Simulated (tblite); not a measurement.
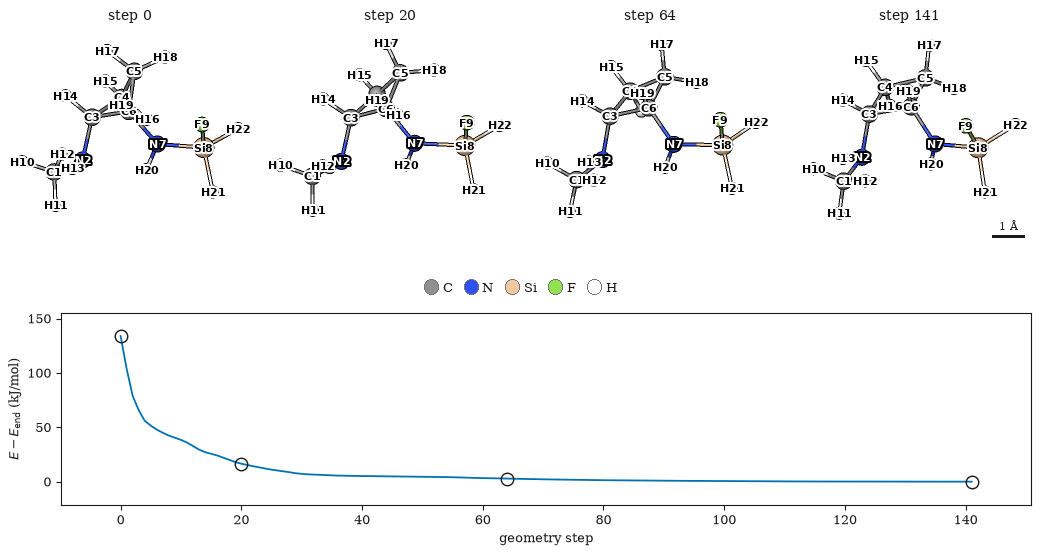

Frames of a relaxation of C5H13FN2Si, marked on the history of the run. Style: ball-and-stick. Shown at a tilt.

The calculation used tblite 0.8.0, GFN2-xTB geometry optimisation, gas phase. 

Describe the path.

Answer. The largest moves after the best rigid fit, 1.43 Å, are those of H16, H17 and H18. Largest moves by element: H 1.43 Å, C 0.66 Å, F 0.61 Å, Si 0.48 Å, N 0.37 Å. Near-neighbour distances that change, for instance: Si8–F9 1.689 → 1.611 Å, C5–C6 1.508 → 1.548 Å, N7–Si8 1.744 → 1.705 Å, C5–H17 1.121 → 1.087 Å. Bond angles that change, for instance: N7–C6–H19 118.4° → 108.4°, C4–C5–H17 105.2° → 114.4°, N7–Si8–H22 109.2° → 118.1°. Among other motions, torsion angles change about C5–C6 by about 45°, C4–C5 by about 40°, C3–C6 by about 35°. The energy falls by 133.9 kJ/mol in 141 geometry steps. The run took 1.3 s on 1 thread of Arm Neoverse V1 (shared host). From step 0 to 20: H17 moves most (0.65 Å), energy −117.4 kJ/mol. From step 20 to 64: H atoms move most (0.59 Å), energy −13.7 kJ/mol. From step 64 to 141: F9 moves most (0.55 Å), energy −2.84 kJ/mol.

| step | E − E(0), kJ/mol |
| --- | --- |
| 0 | 0.00 |
| 1 | -30.12 |
| 2 | -54.96 |
| 3 | -68.15 |
| 4 | -77.90 |
| 5 | -82.35 |
| 6 | -86.07 |
| 7 | -88.94 |
| 8 | -91.52 |
| 9 | -93.48 |
| 10 | -95.43 |
| 17 | -111.83 |
| 24 | -121.82 |
| 31 | -127.10 |
| 38 | -128.52 |
| 44 | -128.96 |
| 51 | -129.37 |
| 58 | -130.31 |
| 65 | -131.13 |
| 72 | -131.87 |
| 79 | -132.46 |
| 86 | -132.82 |
| 93 | -133.11 |
| 100 | -133.36 |
| 107 | -133.52 |
| 113 | -133.68 |
| 120 | -133.75 |
| 127 | -133.77 |
| 134 | -133.82 |
| 141 | -133.87 |
